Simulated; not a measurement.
# A look at amorphous germanium

Amorphous germanium at 5.08 g/cm³. 75 atoms were held at 3500 K as a melt, then quenched to 700 K at 20 K/ps, with Tersoff's potential (1989); the structure is a snapshot at 700 K. The frame is the periodic cell.

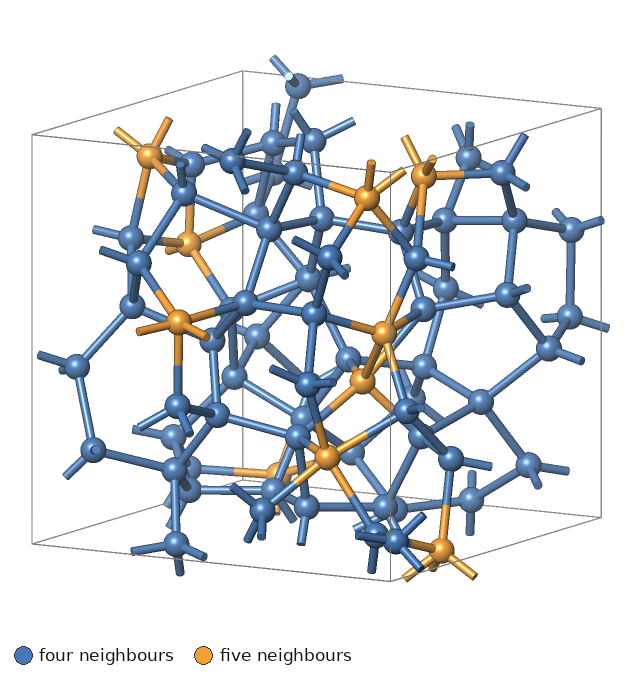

87 % of the atoms have four neighbours and 13 % five. Sticks that end in the air lead to the next copy of the cell.

Unless a measurement is named, the values are calculated.

The run (SCF and DOS, PBE, Ge, 75 atoms, k-mesh 1×1×1, cutoff 420 eV) took 29 s on 4 threads of Intel Xeon Platinum 8488C (Sapphire Rapids), shared host.
